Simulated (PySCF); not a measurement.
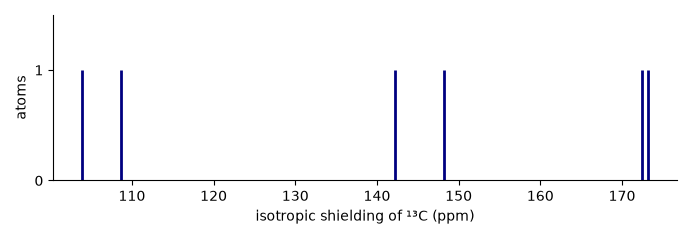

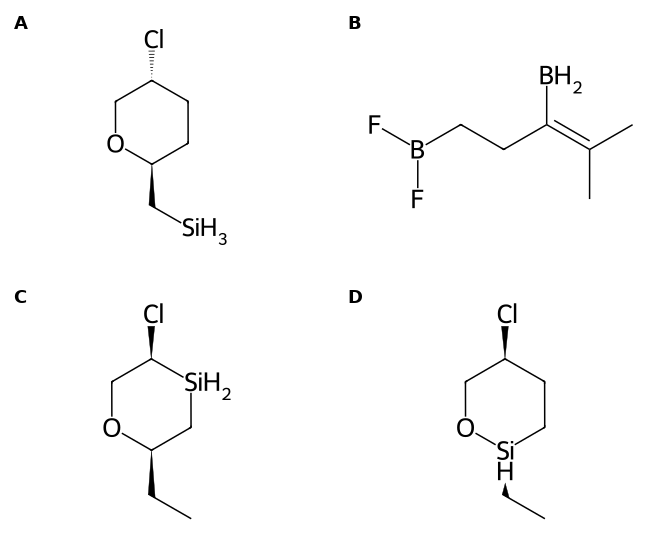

The sticks are computed shieldings of one of the molecules, for one fixed geometry (GFN2-xTB) with near-equal lines merged to their mean. Low shielding means a high chemical shift. Method: GIAO PBE0/pcSseg-1 NMR shielding, non-relativistic, gas phase (PySCF 2.14.0).

Question: Match the spectrum to a structure.

Answer: C, `CC[C@@H]1C[SiH2][C@H](Cl)CO1`. Its 6 C atoms give lines at 103.8, 108.7, 142.3, 148.2, 172.4, 173.2 ppm.

The geometry is semi-empirical. Around B, Si such bond lengths and angles can be off by a tenth of an ångström or more and by several degrees, and values that hang on the shape move with them.

Time and hardware: 4 timed runs behind this (PBE0/pcSseg-1 NMR shielding; inputs of 22 atoms) took 42 to 61 s of wall time each, on one thread of Arm Neoverse V2. The hosts were shared with other jobs, which can slow a run.
